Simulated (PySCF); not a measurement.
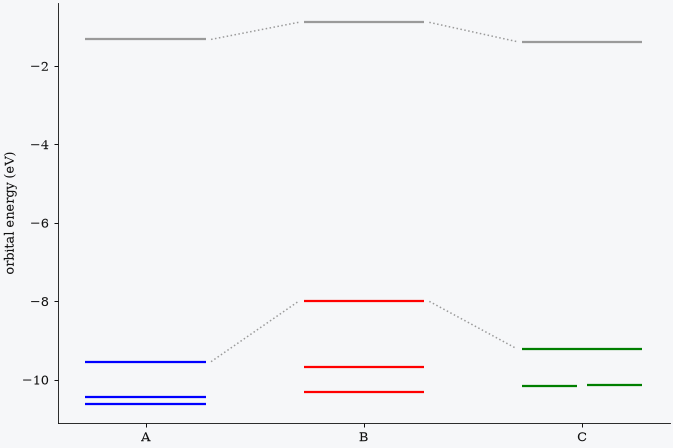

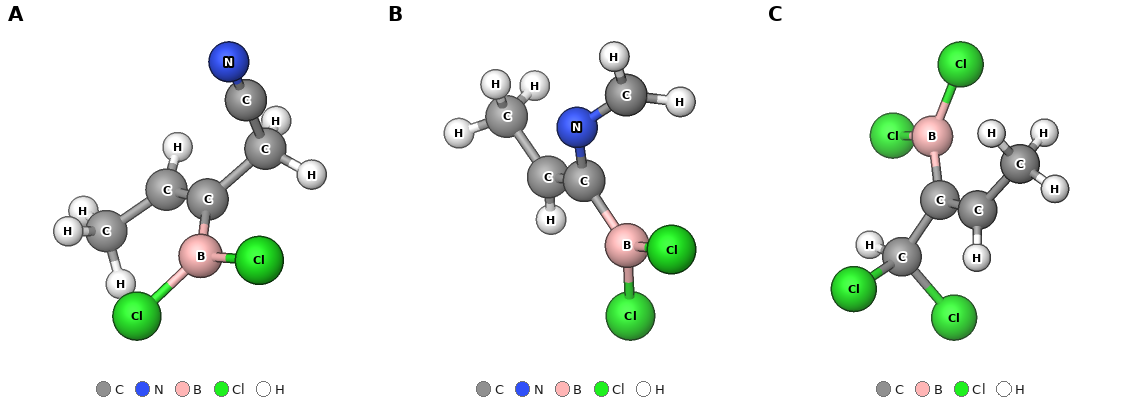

Related molecules: A is C₅H₆BCl₂N, SMILES C/C=C(/CC#N)B(Cl)Cl; B is C₄H₆BCl₂N, SMILES C=N/C(=C\C)B(Cl)Cl; C is C₄H₅BCl₄, SMILES C/C=C(\B(Cl)Cl)C(Cl)Cl. Frontier orbital energies, CAM-B3LYP/def2-SVPD with PySCF, at a GFN2-xTB geometry (no frequency check); drawn are at most three filled levels and, in grey, the LUMO with any level within 0.03 eV of it; dotted lines join the HOMOs and the LUMOs.

> What does the change do to the frontier levels?

From A to B the HOMO rises by 1.54 eV and the LUMO rises by 0.43 eV, so the separation goes from 8.22 to 7.11 eV. From A to C the HOMO rises by 0.33 eV and the LUMO falls by 0.05 eV, so the separation goes from 8.22 to 7.83 eV.

Limits of at least one run: one conformer of a flexible molecule; the tight-binding geometry is rougher than a DFT one and adds to the error.

Cost: 3 timed runs behind this (TDDFT CAM-B3LYP/def2-SVPD; inputs of 14 to 15 atoms) needed 96 s to 2.4 min of wall time each, on one thread of Arm Neoverse N1. The hosts were shared with other jobs, which can slow a run.
